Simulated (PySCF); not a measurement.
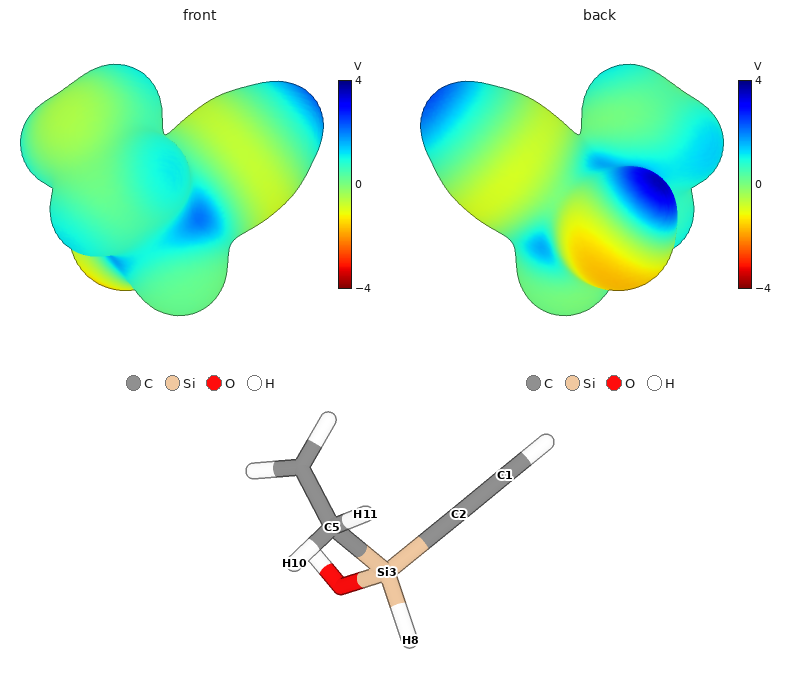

Figure. C4H7OSi (doublet). The molecular electrostatic potential painted on the density surface at 0.004 e/bohr³, seen from the front and from behind; the colour scale runs from red (negative) to blue (positive). The bare structure is drawn below in the same view.

Geometry: GFN2-xTB.

Level of theory: UKS B3LYP, pcH-1 on C H O Si, non-relativistic, mean-field spin-orbit, GIAO (PySCF 2.14.0, density-fitted response routines).

```yaml
atoms:
  - { symbol: C, position_ang: [2.4529, 1.4620, 0.1942] }
  - { symbol: C, position_ang: [1.7182, 0.5110, 0.1558] }
  - { symbol: Si, position_ang: [0.5697, -0.9431, 0.1127] }
  - { symbol: O, position_ang: [0.3982, -1.5522, -1.3848] }
  - { symbol: C, position_ang: [-1.1454, -0.2803, 0.7605] }
  - { symbol: C, position_ang: [-1.6828, 0.6482, -0.2221] }
  - { symbol: H, position_ang: [3.0988, 2.2923, 0.2279] }
  - { symbol: H, position_ang: [1.0861, -2.0841, 0.8560] }
  - { symbol: H, position_ang: [-0.0754, -1.0829, -2.0670] }
  - { symbol: H, position_ang: [-1.7993, -1.1412, 0.8989] }
  - { symbol: H, position_ang: [-0.9839, 0.1998, 1.7237] }
  - { symbol: H, position_ang: [-2.2508, 0.2912, -1.0606] }
  - { symbol: H, position_ang: [-1.3907, 1.6800, -0.2130] }
```

Question: Where is the surface potential most negative and most positive?

Answer: The most negative region (about −1.7 V) lies over O4, the most positive (about +3.4 V) over H9. O4 is a likely acceptor of a hydrogen bond.

Timing: the PySCF run behind this (13 atoms in its input) needed 44 s of wall time on one thread of Arm Neoverse V1, with a peak memory of 0.88 GiB. The host was shared with other jobs, which can slow a run.
